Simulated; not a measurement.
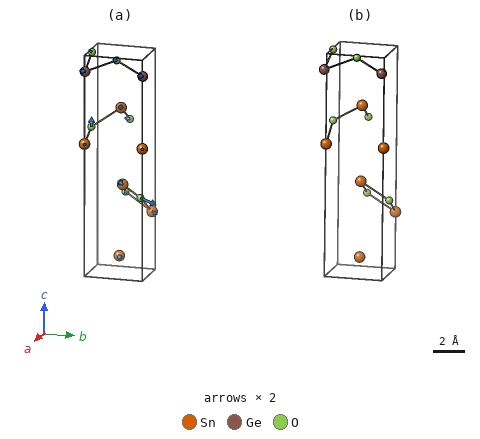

The structure of solid Sn$_{5}$GeO$_{6}$ (a generated structure, set up in P1) (coarse preliminary run) before (left) and after (right) a relaxation, at one scale. The blue arrows give the displacements (the part carried along by the change of the cell is left out), magnified 2 times.

The picture is a ball-and-stick view of the cell of the calculation, seen slightly off an axis.

The calculation used DFT PBE, scalar-relativistic, plane waves, PAW. Settings: plane-wave cutoff 420 eV; k-point mesh 4 × 4 × 1; occupations gaussian; smearing width 0.1 eV; no spin polarisation; cell and atoms relaxed; force threshold 0.025 eV/Å; at most 60 steps.

Describe what moved and what it gained.

Over 7 accepted moves (9 points after the start) the energy falls by 9.814 eV per cell of the calculation. The largest force component goes from 33 to 0.016 eV/Å. Pressure: 19.15 GPa at the start and −0.05 GPa at the end. The line search rejected the trial step at point 7 of the run. At 1 point the geometry stayed and the basis and grid were re-selected for the new cell (energy shift of 1.0 meV per cell of the calculation at most each time). The atom that moves furthest relative to the cell is an O atom (0.60 Å in a general direction near +b). By element the largest moves are O 0.60 Å, Sn 0.27 Å, Ge 0.26 Å. The drawn cell changes at constant volume: a 3.831 → 3.820 Å (−0.3 %), b 3.911 → 3.888 Å (−0.6 %), c 14.871 → 14.997 Å (+0.8 %), α 91.9° → 90.7°, β 90.1° → 90.2°, γ 89.5° → 89.9°. Near-neighbour distances that change, for instance: O–Sn 1.470 → 2.257 Å, O–Sn 2.853 → 2.259 Å, O–Sn 1.847 → 2.246 Å, O–Sn 2.520 → 2.282 Å. New bonds form: O–Sn (2.85 → 2.26 Å). Among the angles between lasting bonds that change: Sn–O–Sn 124.1° → 105.5°, Sn–O–Sn 133.6° → 116.5°, O–Sn–O 133.6° → 116.5°. The space group stays P1 (No. 1).

Limits of the set-up: layers or molecules are held without a dispersion correction, so their spacing is unreliable.

Time and hardware: the PBE cell relaxation behind this (12 atoms in its input) took 2.3 min of wall time on one thread of Intel Xeon Platinum 8488C (Sapphire Rapids), with a peak memory of 0.57 GiB. Launch command: `dft run input.yaml --threads 1 --pin off --max-ram 2560MiB --backend cpu --events-out ev --progress --plain --runs-dir out`. The host was shared with other jobs. The program was a development build.
